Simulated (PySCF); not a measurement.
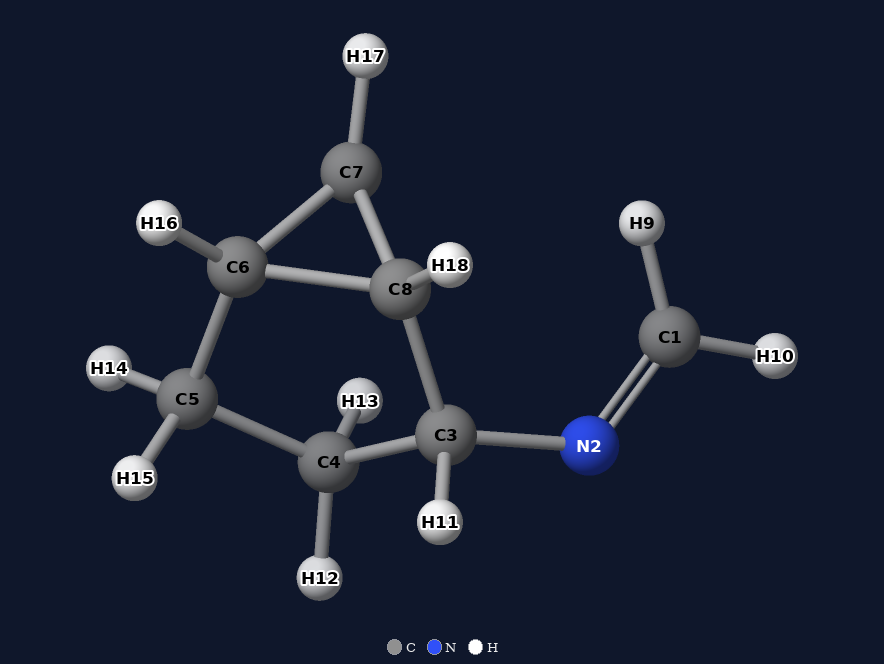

Charge 0, doublet. Computed geometry: GFN2-xTB optimisation. No frequency run is at hand to confirm it as a minimum. Method: UKS B3LYP, pcH-1 on C H N, non-relativistic (PySCF 2.14.0).

Give the isotropic hyperfine couplings (Fermi-contact term alone) of C1, N2, C3, C4, C5, C6, C7, C8, H9, H10, H11, H12, H13, H14, H15, H16, H17, H18.

```
atom  isotope  a_iso (MHz)
  C1      13C         −1.8
  N2      14N          0.1
  C3      13C         21.8
  C4      13C          1.6
  C5      13C         29.5
  C6      13C        −15.3
  C7      13C        275.6
  C8      13C        −15.1
  H9       1H          6.5
 H10       1H          3.6
 H11       1H         −3.8
 H12       1H         −1.1
 H13       1H          5.1
 H14       1H          4.6
 H15       1H         −4.1
 H16       1H         33.5
 H17       1H        −12.0
 H18       1H         38.0
```

The PySCF run behind this (18 atoms in its input) took 74 s on one thread of Arm Neoverse V2, with a peak memory of 0.97 GiB. The host was shared, so the time is rough.
